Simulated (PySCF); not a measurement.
C4H14N2SSi2

Input

```
{"job": {"kind": "nmr", "xc": "PBE0", "basis": "pcSseg-1"}, "charge": 0, "multiplicity": 1}
C     -1.829023    -0.235532     3.203145
C     -1.020968    -0.981259     2.469033
C     -0.031310    -0.446951     1.498972
Si    -0.693193    -0.580921    -0.280577
N     -1.102107    -2.222492    -0.606087
S     -2.552164     0.511580    -0.449455
N      0.479641     0.085492    -1.366070
Si     1.581145     1.410075    -1.123634
C      2.593772     1.551687    -2.717580
H     -1.785521     0.841736     3.177108
H     -2.554719    -0.666367     3.871606
H     -1.091133    -2.059755     2.512483
H      0.898353    -1.008850     1.561097
H      0.191248     0.596164     1.717300
H     -0.380911    -2.924122    -0.618243
H     -1.815463    -2.432416    -1.284766
H     -2.936184     0.273469     0.794762
H      0.316615    -0.151876    -2.332122
H      2.429317     1.042939     0.016654
H      0.874234     2.667378    -0.845559
H      1.972511     1.824004    -3.565931
H      3.093426     0.618039    -2.958771
H      3.357684     2.314961    -2.614516
```

Launched as:

```sh
OMP_NUM_THREADS=1 python probes_run.py task.json out
```

Geometry: GFN2-xTB.

These are results of PBE0/pcSseg-1, SCF density, gas phase, non-relativistic in PySCF 2.14.0, not measurements.

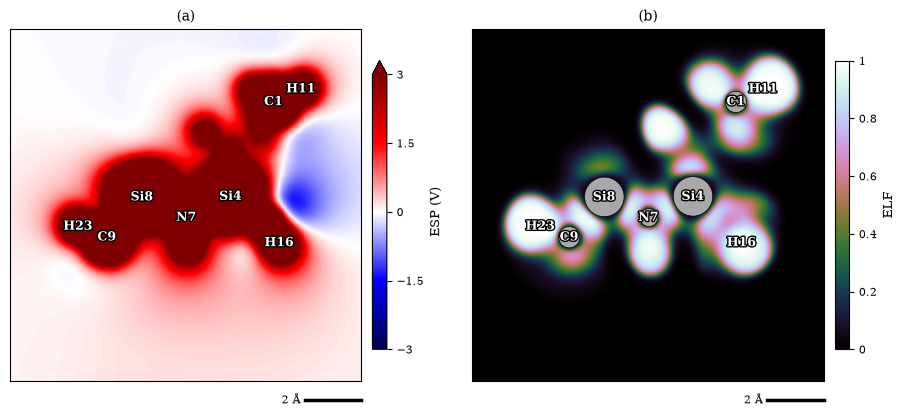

Figure 1. (a) molecular electrostatic potential; (b) ELF on the plane of atoms Si4, N7 and Si8. Grey discs cover the atomic cores in the ELF map.

### Interpret the plot.

The plane passes through C, Si, N and H nuclei.
Si–N (1.73 Å): the ELF peaks at about 0.90 between the atoms; a polar covalent bond.
C–Si (1.89 Å): the ELF peaks at about 0.95 between the atoms: a shared electron pair.
C–H (1.08 Å): the ELF climbs to about 1 towards the hydrogen, as it does in any bond to H (a covalent bond by its length).
In this plane, outside the dense part of the molecule, the potential is most negative (−1.4 V) near N5, which lies off the plane.

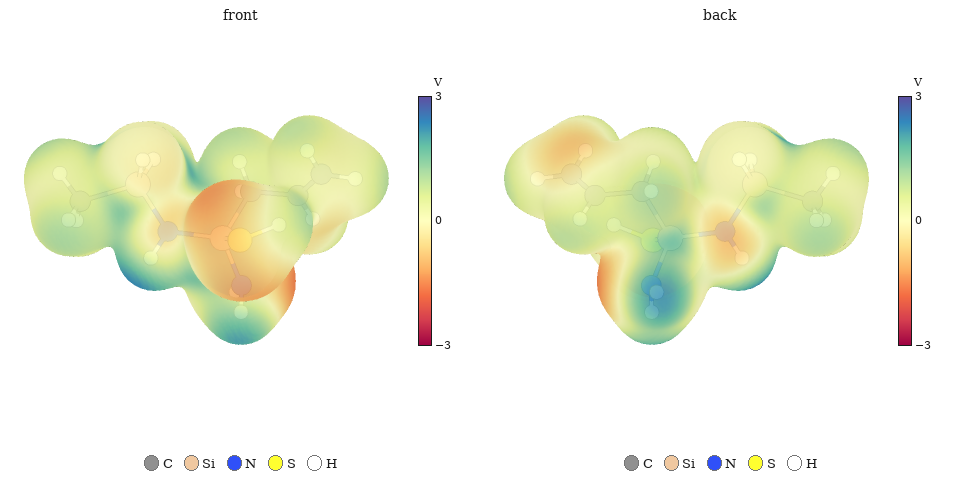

Figure 2. The molecular electrostatic potential painted on the density surface at 0.004 e/bohr³, seen from the front and from behind; red is negative and blue positive.

### Where is the surface potential most negative and most positive?

The most negative region (about −1.4 V, or −32 kcal/mol for a unit charge) lies over N5 and S6, the most positive (about +2.2 V, or +51 kcal/mol for a unit charge) over H15 and H18.

### How polar is the molecule by this calculation?

Its dipole moment is 2.68 D.

The PBE0/pcSseg-1 NMR shielding run behind this (23 atoms in its input) took 2.3 min of wall time on one thread of Arm Neoverse N1, with a peak memory of 1.1 GiB. The host was shared with other jobs, which can slow a run.
